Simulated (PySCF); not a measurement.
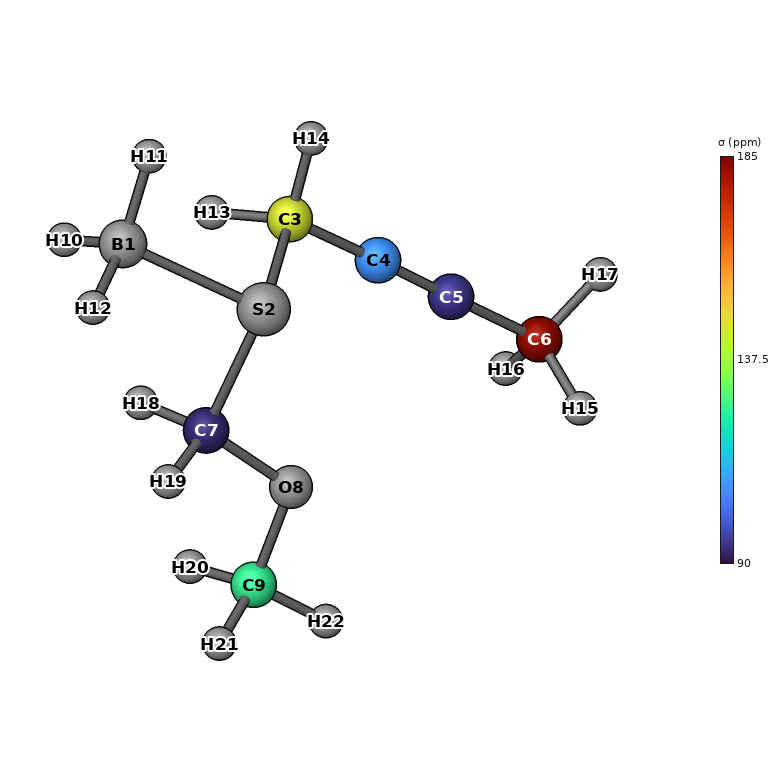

Atoms are coloured by their isotropic NMR shieldings (C only, the others grey). The computed structure is the end point of a GFN2-xTB optimisation. No frequency run is at hand to confirm it as a minimum. Properties computed with GIAO PBE0/pcSseg-1 NMR shielding, non-relativistic, gas phase (PySCF 2.14.0).

Give the isotropic NMR shieldings of the C atoms atom by atom.

| atom | σ (ppm) |
| --- | --- |
| C3 | 145.1 |
| C4 | 108.3 |
| C5 | 94.9 |
| C6 | 182.0 |
| C7 | 93.5 |
| C9 | 126.3 |

The geometry is semi-empirical. Around B such bond lengths and angles can be off by a tenth of an ångström or more and by several degrees, and values that hang on the shape move with them.

The PBE0/pcSseg-1 NMR shielding run behind this (22 atoms in its input) took 2.9 min of wall time on one thread of Intel Xeon at 2.5 GHz, with a peak memory of 1.1 GiB. The host was shared, so the time is rough.
